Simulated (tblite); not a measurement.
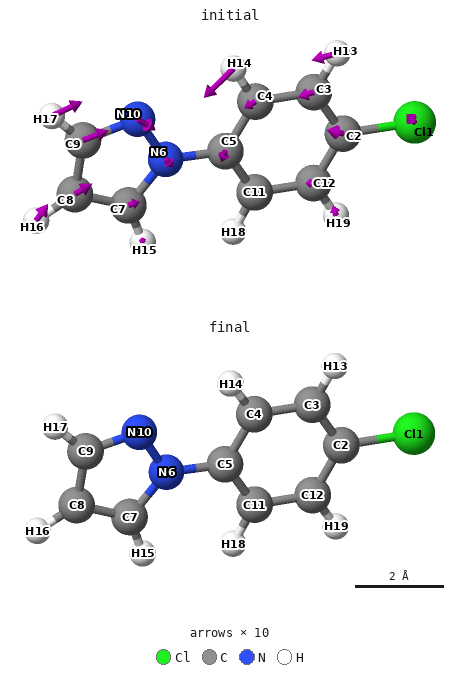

The structure of C9H7ClN2 before (top) and after (bottom) a relaxation, at one scale. The purple arrows give the displacements, 10 times their true length.

A ball-and-stick model, seen at a tilt.

Computed with GFN2-xTB geometry optimisation, gas phase (tblite 0.8.0). 

Describe what moved and what it gained.

Answer. The energy falls by 3.32 kcal/mol in 28 geometry steps. The largest move after the best rigid fit is that of H14, 0.096 Å. By element the largest moves are H 0.096 Å, C 0.063 Å, N 0.058 Å, Cl 0.034 Å. Some distances before and after: C9–N10 1.342 → 1.313 Å, N6–C7 1.386 → 1.358 Å, C5–N6 1.422 → 1.395 Å, N6–N10 1.364 → 1.338 Å. Among the angles between lasting bonds that change: C3–C4–H14 118.0° → 121.2°, C5–C4–H14 120.7° → 118.4°.
